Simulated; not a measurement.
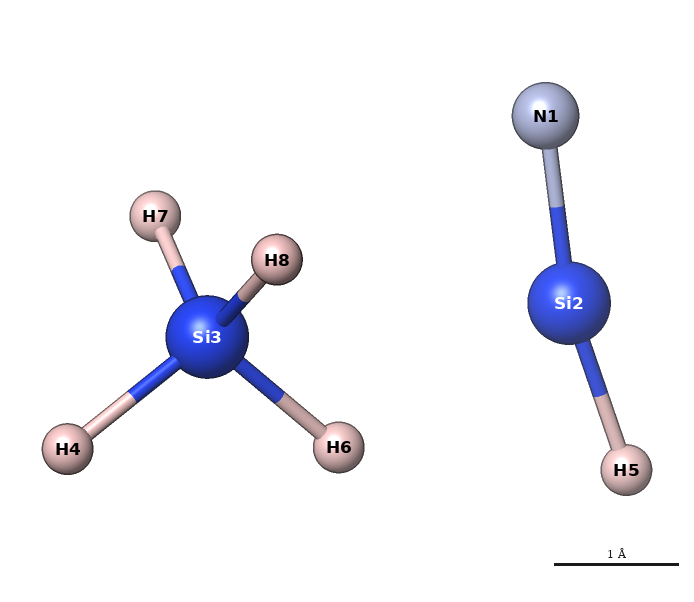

Numbered structure. The geometry was computed by an optimisation with PBE0-D4/def2-TZVP. No frequency run is at hand to confirm it as a minimum.

What is the geometry at Si3?

Answer. Si3 has 4 neighbours (H4 at 1.49, H6 at 1.51, H7 at 1.48, H8 at 1.48 Å); the arrangement is tetrahedral.

Which bond is the longest?

Answer. N1–Si2, 1.559 Å.

Timing: the PBE0-D4/def2-TZVP run behind this (8 atoms in its input) took 20 s of wall time on 2 threads of Arm Neoverse V2. The host was shared with other jobs. The program was a development build.
